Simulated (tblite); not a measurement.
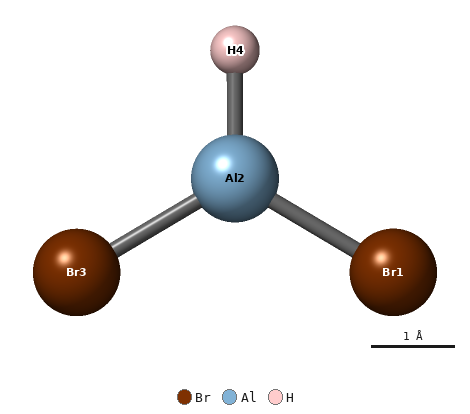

Fig. 1: The input geometry (ball-and-stick view, seen on its broad side; atoms are numbered from 1 in the order of the input). Sticks mark near contacts. Bond lengths as drawn: Al–Br 2.24 Å and Al–H 1.57 Å.

**Polarizability calculation, with input and output: AlHBr2**

- system: AlHBr2, SMILES [Br][AlH][Br]
- method: GFN1-xTB, R-SCC (tblite 0.8.0)

The geometry comes from this level: PBE0-D4/def2-TZVP.

Input file (xtb_job.py)
```python
import json
import numpy as np
from tblite.interface import Calculator
from tblite.library import ffi
from tblite.interface import symbols_to_numbers

symbols = list(map(str, np.loadtxt("molecule.xyz", skiprows=2, usecols=0, dtype=str, ndmin=1)))
numbers = np.array(symbols_to_numbers(symbols))
positions = np.loadtxt("molecule.xyz", skiprows=2, usecols=(1, 2, 3), ndmin=2) / 0.5291772

def dipole(field):
    tb = Calculator("GFN1-xTB", numbers, positions, charge=0, uhf=0)
    tb.set("verbosity", 0)
    tb.set("accuracy", 0.01)
    tb.add("electric-field", ffi.new("double[3]", list(field)))
    return tb.singlepoint()

F = 0.001  # field step, atomic units
sp = dipole([0.0, 0.0, 0.0])
alpha = np.array([(dipole(F * v).get('dipole') - dipole(-F * v).get('dipole')) / (2 * F) for v in np.eye(3)])
print(f"E = {sp.get('energy'):.8f} Eh")
print("polarizability tensor (bohr^3)")
for row in alpha:
    print("".join(f"{v:12.4f}" for v in row))
w = np.linalg.eigvalsh((alpha + alpha.T) / 2)
print("principal values", np.round(w, 3), " isotropic %.3f" % w.mean())
out = {k: np.asarray(sp.get(k)).tolist() for k in ("energy", "gradient", "charges", "dipole", "orbital-energies", "orbital-occupations")}
out.update(symbols=symbols, positions=(positions * 0.529177210903).tolist(), alpha=alpha.tolist())
json.dump(out, open("results.json", "w"))
```

File molecule.xyz
```
4

Br    -2.030600     0.114200    -0.669400
Al     0.108600     0.140700    -0.001500
Br     1.055400    -1.793000     0.621100
H      0.922200     1.477800     0.029500
```

Run on 1 thread of Intel Xeon @ 2.70GHz, 189 GiB of memory available, shared host.

Run as:
```bash
python xtb_job.py
```

Log
```
E = -9.72409124 Eh
polarizability tensor (bohr^3)
    107.6184     -2.6932      5.9867
     -2.6931    105.1327     -3.3880
      5.9868     -3.3881     92.4616
principal values [ 90.011 103.417 111.785]  isotropic 101.738
```

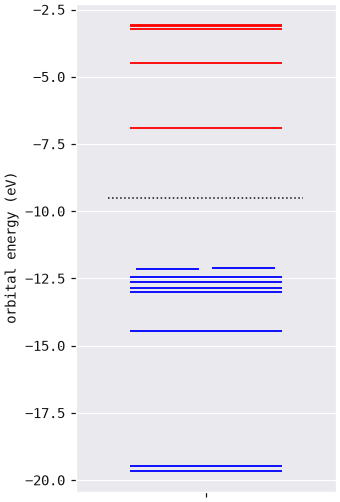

Fig. 2: Orbital energies near the frontier; the dotted line parts filled from empty levels, and levels within 0.02 eV of each other stand side by side. Highest filled −12.12 eV, lowest empty −6.90 eV, 5.22 eV apart.

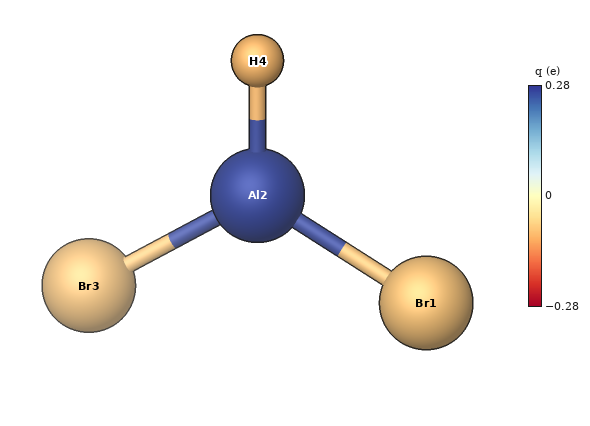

Fig. 3: Mulliken charges, as the colour of each atom (ball-and-stick view, seen at a tilt; atoms are numbered from 1 in the order of the input). By element: Br −0.08, Al +0.26 and H −0.10 e.

Summary

| quantity | value |
| --- | --- |
| outcome | converged |
| total energy | −9.724091 hartree |
| basis functions | 29 |
| largest force | 1.561 eV/Å |
| HOMO | −12.12 eV |
| LUMO | −6.90 eV |
| dipole moment | 1.98 D |
| peak memory | 0.067 GiB |

Timing: the tblite run behind this (4 atoms in its input) took 0.31 s of wall time on one thread of Intel Xeon at 2.7 GHz. The machine was shared with other jobs, which can slow a run.
